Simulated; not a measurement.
## Single-point calculation, with input and output: HfC

HfC (P6₃/mmc, 4 atoms in the cell), computed with DFT, PBE, plane waves, PAW, no spin polarisation.

The structure was built on a prototype by a generator; it need not be a known phase. Some settings of this run were made unusual or wrong on purpose. Figures and captions count atoms from 1; the log counts them from 0 in places.

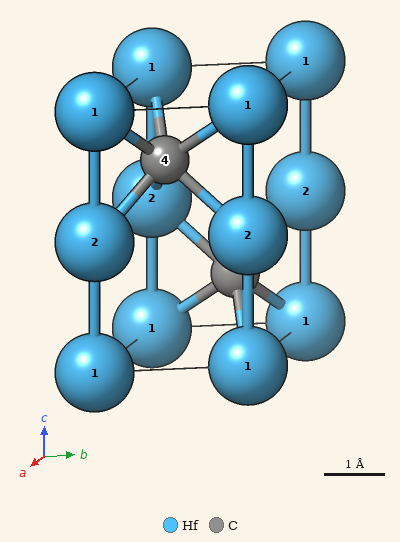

Fig. 1: The structure as given in the input (ball-and-stick view of the cell of the calculation, seen at an oblique angle; atoms are numbered from 1 in the order of the input). An atom can appear more than once, as a periodic image.

Input file:
```yaml
crystal:
  lattice:
    - [2.61263375, 0.0, 0.0]
    - [-1.30631687, 2.2626072, 0.0]
    - [0.0, 0.0, 4.6130476]
  atoms:
    - { symbol: Hf, position: [0.0, 0.0, 0.0] }
    - { symbol: Hf, position: [0.0, 0.0, 0.5] }
    - { symbol: C, position: [0.3333333333333, 0.6666666666667, 0.25] }
    - { symbol: C, position: [0.6666666666667, 0.3333333333333, 0.75] }
basis:
  ecutwfc: 420
  ecutrho_ratio: 4
kpoints:
  mp_grid: { grid: [12, 12, 6] }
hamiltonian:
  xc: pbe
scf:
  occupations: { method: gaussian, width: 0.05 }
  max_iter: 100
output:
  forces: true
  stress: true
```

Run on 2 threads of Arm Neoverse V2, 24 GiB of memory available, shared host.

Launched with:
```bash
dft run input.yaml --threads 2 --pin off --max-ram 2662MiB --backend cpu --events-out ev --progress --plain --runs-dir out
```

Log:
```
Engine: dft, aarch64-unknown-linux-gnu
Pseudopotentials: kind: paw
Pseudopotential: Hf, paw, valence charge 26, recommended cutoff 420 eV (normal), Hf.paw
Pseudopotential: C, paw, valence charge 4, recommended cutoff 420 eV (normal), C.paw
Functional definition: PBE
  parameter kappa = 0.804
  parameter beta = 0.06672455060314922
  exchange = pbe_x(kappa = kappa, mu = beta*pi^2/3)
  correlation = pbe_c(beta = beta)
Crystal: 4 atoms, lattice volume = 27.269 Å³
Basis set: ecut = 420 eV, 549 PW (Γ), exchange–correlation on 36×36×64 points (8 copies of the dense FFT grid, shifted against one another)
Bands: 36, of which v1, the nominal top of the filled ones, is band 30 counted from 1 (29 counted from 0)
Symmetry: 24 space group operations
Space group: P63/mmc (ITA 194), of the structure as read, at distance tolerance 3.0e-5 Å
k-points: 76 of 864
Non-local potential: Hf, projectors of the file, l = 0: 3, l = 1: 2, l = 2: 2, l = 3: 3
Non-local potential: C, projectors of the file, l = 0: 2, l = 1: 2, l = 2: 1
PAW form: soft (Blöchl's): semilocal exchange-correlation on the pseudo side does not see the compensation charge
PAW one-centre angular grid: Hf, 590 points (default); XC on 64 Gauss nodes
PAW one-centre angular grid: C, 110 points (default); XC on 64 Gauss nodes
Initial density: superposition of atomic densities (neutral atoms: chi_scale 0, normalization atom), corrected by the library's trained network
Initial wavefunctions: pseudopotential atomic-orbital guess
Functional: x = pbe(κ = 0.804, μ = 0.2195149727645171), c = pbe(β = 0.06672455060314922)
SCF iter   1: F=—  HF=-31922.987987 eV  |F-HF|=—  |Δ(HF+E_count)|=         —  Δρ=3.89e-2  dr2=3.50e-1  ethr=1.77e-3  ⟨swp⟩=7.4  Hψ=13354  notcnv=0  defer=7
preconditioner: auto → Resta (q_TF=auto, 3.112 Å⁻¹)  ε∞=8.6  [insulator: Δε(μ)=0.072 eV  Ē_g=19.328 eV  σ=0.050 eV  W_gap=0.63  n_scr=22 (ndim 8)  ℏωp=53.2 eV  f_vac=0.000  D(μ)=0.44/eV (n_scr^D=2)  ε∞_Penn≈8.6]
SCF iter   2: F=—  HF=-31922.969595 eV  |F-HF|=—  |Δ(HF+E_count)|=   1.84e-2  Δρ=2.22e-2  dr2=1.20e-1  ethr=5.84e-4  ⟨swp⟩=2.7  Hψ=4194  notcnv=0  defer=98
SCF iter   3: F=—  HF=-31922.976062 eV  |F-HF|=—  |Δ(HF+E_count)|=   6.47e-3  Δρ=4.37e-3  dr2=2.61e-3  ethr=2.01e-4  ⟨swp⟩=3.5  Hψ=6635  notcnv=0  defer=105
SCF iter   4: F=—  HF=-31922.978785 eV  |F-HF|=—  |Δ(HF+E_count)|=   2.72e-3  Δρ=1.43e-3  dr2=5.53e-4  ethr=4.35e-6  ⟨swp⟩=4.0  Hψ=7206  notcnv=0  defer=105
SCF iter   5: F=—  HF=-31922.977248 eV  |F-HF|=—  |Δ(HF+E_count)|=   1.54e-3  Δρ=4.50e-4  dr2=2.98e-5  ethr=9.21e-7  ⟨swp⟩=3.8  Hψ=6769  notcnv=0  defer=105
SCF iter   6: F=—  HF=-31922.977247 eV  |F-HF|=—  |Δ(HF+E_count)|=   4.19e-7  Δρ=1.06e-4  dr2=1.69e-6  ethr=4.96e-8  ⟨swp⟩=3.7  Hψ=6734  notcnv=0  defer=105
SCF iter   7: F=—  HF=-31922.977238 eV  |F-HF|=—  |Δ(HF+E_count)|=   8.81e-6  Δρ=2.32e-5  dr2=9.58e-8  ethr=1.00e-12  ⟨swp⟩=14.2  Hψ=35704  notcnv=0
SCF iter   8: F=-31922.977238 eV  HF=-31922.977238 eV  |F-HF|=5.60e-10  |Δ(HF+E_count)|=   3.64e-8  Δρ=3.96e-6  dr2=2.32e-9  ethr=1.60e-10  ⟨swp⟩=7.0  Hψ=14708  notcnv=0
SCF 1 converged in 8 iterations: F = -31922.977238 eV  dr2 = 2.32e-9
  greatest PAW one-centre occupation: 0.998 electrons in one spin orbital (limit 2), on the Hf atom at site 0 (counted from 0), in its partial waves of l = 0
SCF converged after 8 iterations
Free energy (F): -31922.977238 eV
Harris-Foulkes:  -31922.977238 eV  (|F-HF|=5.60e-10)
Internal energy: -31922.976203 eV  (E = F + TS)
E sigma→0 (E₀):  -31922.976721 eV
Entropy (-TS):   -0.001035 eV (-0.259 meV/atom)
Fermi energy:    38.616709 eV
--- Per-component energies (eV) ---
  E_band       = 1320.938058
  E_kinetic    = 1173.390244
  E_local      = -6642.981596  (includes V_loc(G=0)·N_el)
  E_nonlocal   = -2406.323634
  E_hartree    = 3578.733628
  E_xc         = -741.538569
  E_vxc        = -711.023523  (∫ρ·V_xc dr)
  E_paw        = -14091.950554  (= ΣΔE_a)
  E_vpaw       = 2750.408656  (= ΣTr[D̂ρ^β])
  E_aug_tail   = 0.000013  (compensation charges beyond the density's cutoff)
  E_ewald      = -12792.305737
  E_smearing   = -0.001035  (= −TS)
  E_closure    = 0.000000  (closes the sum)
  Σ components = -31922.977238   (vs F -31922.977238, Δ=0.00e0)
--- Forces (eV/Å), atoms counted from 1 ---
  atom   1  Hf    -0.00000000    -0.00000000     0.00000000
  atom   2  Hf    -0.00000000     0.00000000    -0.00000000
  atom   3  C      0.00000000    -0.00000000     0.00000000
  atom   4  C     -0.00000000     0.00000000     0.00000000
  max |Σ_I F_I| component: 4.63e-29 eV/Å
--- Stress (GPa, compression-positive) ---
      456.266093       0.000000       0.000000
        0.000000     456.266093       0.000000
        0.000000       0.000000     526.977276
  P = ⅓ Tr σ = 479.8365 GPa (4798.365 kbar)
```

What the run reported:

- outcome: converged
- space group (tolerance 0.01 Å): P6₃/mmc (194)
- electrons treated: 60
- free energy: −31922.9772 eV
- Fermi energy: 38.617 eV
- pressure: 479.84 GPa
- largest force (length of the vector): under 0.001 eV/Å
- wall time: 3 s (CPU time 5.7 s)
- peak memory: 0.34 GiB

A setting was made wrong on purpose: a lattice far too small (`crystal.lattice`). The atoms are squeezed together and the pressure is enormous. The program still converged, but the numbers can't be taken as results for the intended system.
